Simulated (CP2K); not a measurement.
# PM6 run of GeHClF2 (SMILES [F][GeH]([F])[Cl])

What is the vertical singlet–triplet gap of GeHClF2 at PM6? 

The calculation is run with CP2K 2026.2.

2 further runs of the same task are left out: 2 set aside as unsound or not needed.

## 1. The system as given

GeHClF2 has 5 atoms, charge 0, and is taken as a singlet. SMILES: `[F][GeH]([F])[Cl]`. The shape is that of a PBE0-D4/def2-TZVP optimisation.

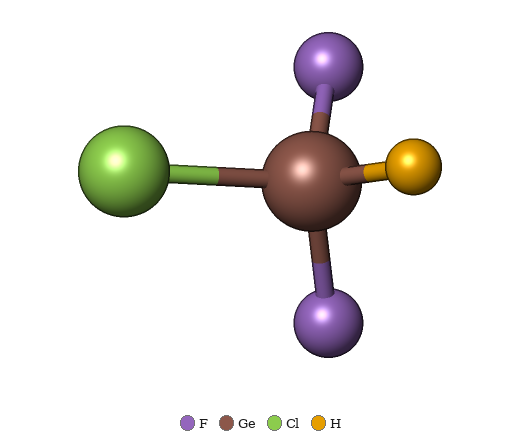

The structure, seen from a chosen angle (fluorine purple, germanium brown, chlorine green, hydrogen amber).

## 2. Energy and gradient at PM6

molecule.xyz reads:

```xyz
5

F      1.537600     0.699700    -0.229900
Ge     0.016700    -0.011800     0.110900
F     -1.125600     1.248800    -0.092800
Cl    -0.360000    -1.470300    -1.365500
H     -0.018800    -0.539900     1.536000
```

mol.inp reads:

```
&GLOBAL
    PROJECT_NAME mol
    RUN_TYPE ENERGY_FORCE
    PRINT_LEVEL MEDIUM
&END GLOBAL

&FORCE_EVAL
    METHOD Quickstep
    &DFT
        &QS
            METHOD PM6
            EPS_DEFAULT 1.0E-10
            &SE
                &COULOMB
                    CUTOFF [angstrom] 50
                    RC_RANGE [angstrom] 0
                &END COULOMB
                &EXCHANGE
                    CUTOFF [angstrom] 50
                    RC_RANGE [angstrom] 0
                &END EXCHANGE
            &END SE
        &END QS
        # cluster boundary conditions
        &POISSON
            PERIODIC NONE
            POISSON_SOLVER ANALYTIC
        &END POISSON
        # self-consistent field
        &SCF
            SCF_GUESS ATOMIC
            EPS_SCF 1.0E-07
            MAX_SCF 40
            &OT
                MINIMIZER DIIS
                PRECONDITIONER FULL_ALL
            &END OT
            &OUTER_SCF
                EPS_SCF 1.0E-07
                MAX_SCF 5
            &END OUTER_SCF
        &END SCF
        # extra output
        &PRINT
            &MOMENTS
                PERIODIC F
                REFERENCE COM
                MAX_MOMENT 1
            &END MOMENTS
            &MO_CUBES
                NLUMO 3
                NHOMO -1
                WRITE_CUBE F
            &END MO_CUBES
            &HIRSHFELD OFF
            &END HIRSHFELD
        &END PRINT
    &END DFT
    &SUBSYS
        &CELL
            ABC 14.7 14.7 14.9
            PERIODIC NONE
        &END CELL
        &TOPOLOGY
            COORD_FILE_NAME molecule.xyz
            COORD_FILE_FORMAT XYZ
            &CENTER_COORDINATES
            &END CENTER_COORDINATES
        &END TOPOLOGY
    &END SUBSYS
    # extra output
    &PRINT
        &FORCES ON
        &END FORCES
    &END PRINT
&END FORCE_EVAL
```

Started as:

```bash
$ OMP_NUM_THREADS=1 cp2k.psmp -i mol.inp -o mol.out
```

Standard output:

```text
CP2K| version string:                                       CP2K version 2026.2
[...]
 GLOBAL| Method name                                                        CP2K
[...]
 GLOBAL| Run type                                                   ENERGY_FORCE
[...]
                             - Atoms:                                          5
[...]
                             - Spherical basis functions:                     22
[...]
 Number of electrons:                                                         26
[...]
     1 OT DIIS     0.15E+00    0.0     0.30101023       -44.6917347229 -4.47E+01
[...]
     5 OT DIIS     0.15E+00    0.0     0.00000007       -47.5352565165 -1.33E-11
  *** SCF run converged in     5 steps ***
  Core-core repulsion energy [eV]:                           1307.44429642197065
  Core Hamiltonian energy [eV]:                             -2173.36506289847239
  Two-electron integral energy [eV]:                         -855.15869062748072
  Electronic energy [eV]:                                   -2600.94440821221315
  Total energy [eV]:                                        -1293.50011179024227
  Atomic reference energy [eV]:                              1286.17996541266098
  Heat of formation [kcal/mol]:                              -168.80659905123133
[...]
 SE_DIPOLE| Moment [Debye]          0.23840398       1.86582200      -2.84424820
 SE_DIPOLE| Derivative [a.u.]       0.00000000       0.00000000       0.00000000
 *** WARNING in qs_scf_post_se.F:140 :: Printing of MO cube files not ***
 *** implemented for Semi-Empirical method.                           ***
 ENERGY| Total FORCE_EVAL ( QS ) energy [hartree]            -47.535256516496318
 FORCES| Atomic forces [hartree/bohr]
 FORCES|   Atom     x               y               z               |f|
 FORCES|      1  1.53571422E-03 -4.28168164E-04 -4.08092422E-03   4.38128846E-03
 FORCES|      2 -8.28504483E-04 -1.07388072E-02  2.67768477E-02   2.88618775E-02
 FORCES|      3 -1.97903843E-03  3.00555125E-04 -3.90103328E-03   4.38463079E-03
 FORCES|      4  7.27180907E-04  4.01553153E-03 -1.95077079E-03   4.52313964E-03
 FORCES|      5  5.44647788E-04  6.85088874E-03 -1.68441194E-02   1.81921873E-02
 FORCES| Sum     1.19348975E-15  1.11022302E-16  1.66533454E-16
 FORCES| Total atomic force                                       1.21015583E-15
[...]
```

Wall time 0.9 s (1 thread of Arm Neoverse N1, shared host); peak memory 0.14 GiB.

## 3. The triplet at the same level

molecule.xyz is that of step 2.

mol.inp reads:

```
&GLOBAL
   PROJECT mol
   RUN_TYPE ENERGY_FORCE
   PRINT_LEVEL MEDIUM
&END

&FORCE_EVAL
   METHOD QS
   &DFT
      CHARGE 0
      MULTIPLICITY 3
      LSD T
      &QS
         METHOD PM6
         EPS_DEFAULT 1.0E-10
         &SE
            &COULOMB
               CUTOFF [angstrom] 50
               RC_RANGE [angstrom] 0
            &END
            &EXCHANGE
               CUTOFF [angstrom] 50
               RC_RANGE [angstrom] 0
            &END
         &END
      &END
      &POISSON
         PERIODIC NONE
         POISSON_SOLVER ANALYTIC
      &END
      &SCF
         SCF_GUESS ATOMIC
         EPS_SCF 1.0E-07
         MAX_SCF 40
         &OT ON
            MINIMIZER CG
            PRECONDITIONER FULL_ALL
         &END
         &OUTER_SCF
            EPS_SCF 1.0E-07
            MAX_SCF 8
         &END
      &END
      &PRINT
         &MOMENTS
            PERIODIC F
            REFERENCE COM
            MAX_MOMENT 1
         &END
         &MO_CUBES
            NLUMO 5
            NHOMO -1
            WRITE_CUBE F
         &END
         &HIRSHFELD OFF
         &END
      &END
   &END
   &SUBSYS
      &CELL
         ABC [angstrom] 14.7 14.7 14.9
         PERIODIC NONE
      &END
      &TOPOLOGY
         COORD_FILE_NAME molecule.xyz
         COORD_FILE_FORMAT XYZ
         &CENTER_COORDINATES
         &END
      &END
   &END
   &PRINT
      &FORCES ON
      &END
   &END
&END
```

Started as:

```bash
$ OMP_NUM_THREADS=1 cp2k.psmp -i mol.inp -o mol.out
```

Standard output:

```text
CP2K| version string:                                       CP2K version 2026.2
[...]
 GLOBAL| Method name                                                        CP2K
[...]
 GLOBAL| Run type                                                   ENERGY_FORCE
[...]
                             - Atoms:                                          5
[...]
                             - Spherical basis functions:                     22
[...]
 Number of electrons:                                                         14
[...]
     1 OT CG       0.15E+00    0.0     0.13203649       -45.0380377963 -4.50E+01
[...]
    13 OT CG       0.91E+00    0.0     0.00000008       -47.3793422645 -1.57E-11
  *** SCF run converged in    13 steps ***
  Core-core repulsion energy [eV]:                           1307.44429642197065
  Core Hamiltonian energy [eV]:                             -2146.86073407532012
  Two-electron integral energy [eV]:                         -899.68206315296084
  Electronic energy [eV]:                                   -2596.70176565180054
  Total energy [eV]:                                        -1289.25746922982989
  Atomic reference energy [eV]:                              1286.17996541266098
  Heat of formation [kcal/mol]:                               -70.96892960153053
[...]
 SE_DIPOLE| Moment [Debye]          0.93118577       4.54998270      -0.13562643
 SE_DIPOLE| Derivative [a.u.]       0.00000000       0.00000000       0.00000000
 *** WARNING in qs_scf_post_se.F:140 :: Printing of MO cube files not ***
 *** implemented for Semi-Empirical method.                           ***
 ENERGY| Total FORCE_EVAL ( QS ) energy [hartree]            -47.379342264478183
 FORCES| Atomic forces [hartree/bohr]
 FORCES|   Atom     x               y               z               |f|
 FORCES|      1  1.39725513E-02  6.52054936E-03 -3.74825007E-03   1.58681798E-02
 FORCES|      2  3.04730567E-03  4.67541105E-03  4.03429835E-02   4.07271636E-02
 FORCES|      3 -1.05668574E-02  1.15848380E-02 -2.48582143E-03   1.58759647E-02
 FORCES|      4 -7.33363354E-03 -2.74310056E-02 -3.26006635E-02   4.32324589E-02
 FORCES|      5  8.80634034E-04  4.65020712E-03 -1.50824851E-03   4.96736913E-03
 FORCES| Sum    -2.35922393E-16  6.66133815E-16 -3.88578059E-16
 FORCES| Total atomic force                                       8.06465463E-16
[...]
```

Run time: 1.9 s. Hardware: 1 thread of Arm Neoverse N1, shared host; peak memory 0.14 GiB.

## 4. Outcome

Level: PM6.

```
                                          quantity            value
                             singlet: total energy     -47.53526 Eh
                            singlet: dipole moment           3.41 D
singlet: heat of formation at this unrelaxed shape  -168.8 kcal/mol
                 singlet: largest force on an atom       1.484 eV/Å
                             triplet: total energy     -47.37934 Eh
                            triplet: dipole moment           4.65 D
triplet: heat of formation at this unrelaxed shape   -71.0 kcal/mol
                 triplet: largest force on an atom       2.223 eV/Å
  vertical energy of the triplet above the singlet         4.243 eV
```

At this shape the triplet lies 4.24 eV (409 kJ/mol) above the singlet. The largest force (singlet) is 1.48 eV/Å: the shape isn't a stationary point for this species at this level.
